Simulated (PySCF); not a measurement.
Consider C7H10OSSi.

```xyz
20

C     0.1331    3.0882   -1.0537
C    -0.1888    1.9812   -0.7140
C    -0.6158    0.7097   -0.2807
C     0.1221   -0.3962   -0.4058
S     1.7437   -0.3627   -1.2290
C     2.6516    0.1574    0.3032
O     2.1005   -1.7669   -1.4479
C    -0.4079   -1.7036    0.0700
Si   -2.1312   -1.2792    0.7744
C    -1.9700    0.5846    0.3733
H     0.4281    4.0445   -1.3680
H     2.3047    1.1477    0.5745
H     3.7102    0.1749    0.0655
H     2.4632   -0.5569    1.0971
H     0.2763   -2.1344    0.8043
H    -0.4245   -2.4105   -0.7616
H    -2.2245   -1.5281    2.2152
H    -3.2225   -1.9196    0.0399
H    -2.7365    0.9504   -0.3118
H    -2.0170    1.2304    1.2520
```

Geometry: GFN2-xTB.

The calculation used PBE0/pcSseg-1, SCF density, gas phase, non-relativistic (PySCF).

### What will maps of the electron density and electron localisation function show?

C–C (1.20 Å): the density is about 2.7 e/Å³ at the midpoint; the ELF peaks at about 0.85 between the atoms: a short, multiple covalent bond.
C–S (1.82 Å): the density is about 1.3 e/Å³ at the midpoint; the ELF peaks at about 0.95 between the atoms (localised, covalent bonding).
C–Si (1.91 Å): ρ is about 0.9 e/Å³ halfway; the ELF peaks at about 0.95 between the atoms; a covalent bond.
C–H (1.05 Å): the density is about 2.1 e/Å³ at the midpoint; the ELF climbs to about 1 towards the hydrogen, as it does in any bond to H: a covalent bond by its length.

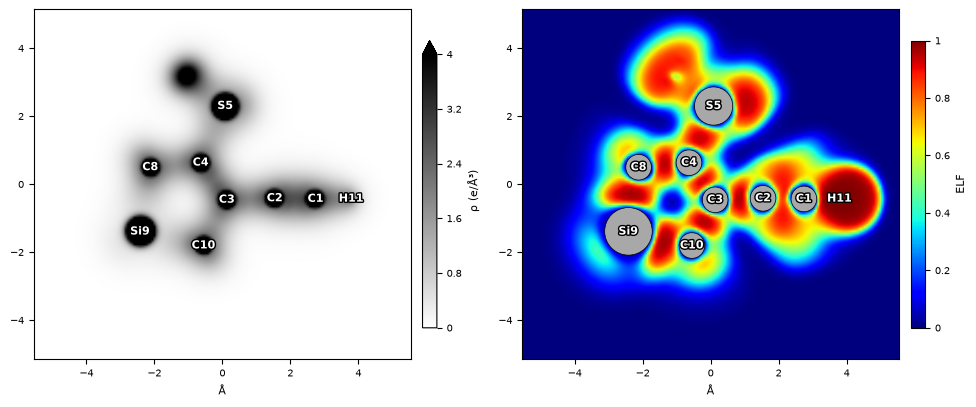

Computed electron density and electron localisation function on the plane of atoms C2, C3 and C4, in this order. Grey discs cover the atomic cores in the ELF map. 

Time and hardware: the PBE0/pcSseg-1 NMR shielding run behind this (20 atoms in its input) took 2 min (wall time) on one thread of Arm Neoverse N1, with a peak memory of 1.1 GiB. The host was shared with other jobs, which can slow a run.
